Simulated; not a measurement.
# WTeSe: electron bands

Two layers of WTeSe, with a = 3.392 Å in the plane. The plot shows bands computed with PBE (a plane-wave cutoff of 420 eV and 6 × 6 × 1 k-points). Dots are the computed points. Zero is the top of the valence band.

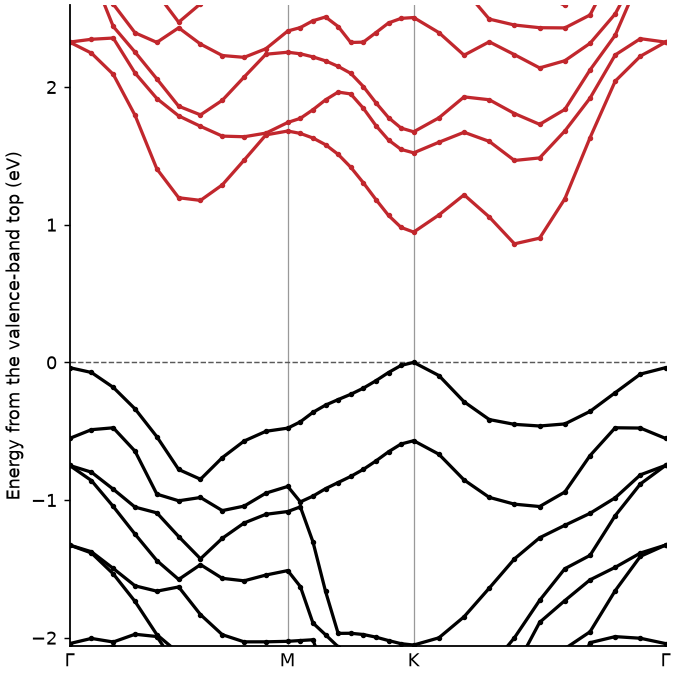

Along this path the valence-band top lies at K and the conduction-band bottom between K and Γ (about 40 % of the way from K). That makes an indirect gap of 0.86 eV. Vertical transitions start at 0.95 eV, at K. Spin–orbit coupling is left out.

```
point  highest filled (eV)  lowest empty (eV)  difference (eV)
    Γ                −0.04               2.33             2.36
    M                −0.48               1.68             2.16
    K                 0.00               0.95             0.95
```

Measured cost: 19 s on 4 threads of Arm Neoverse V1, shared host (SCF and bands, PBE, TeWSe, 6 atoms, k-mesh 6×6×1, cutoff 420 eV).
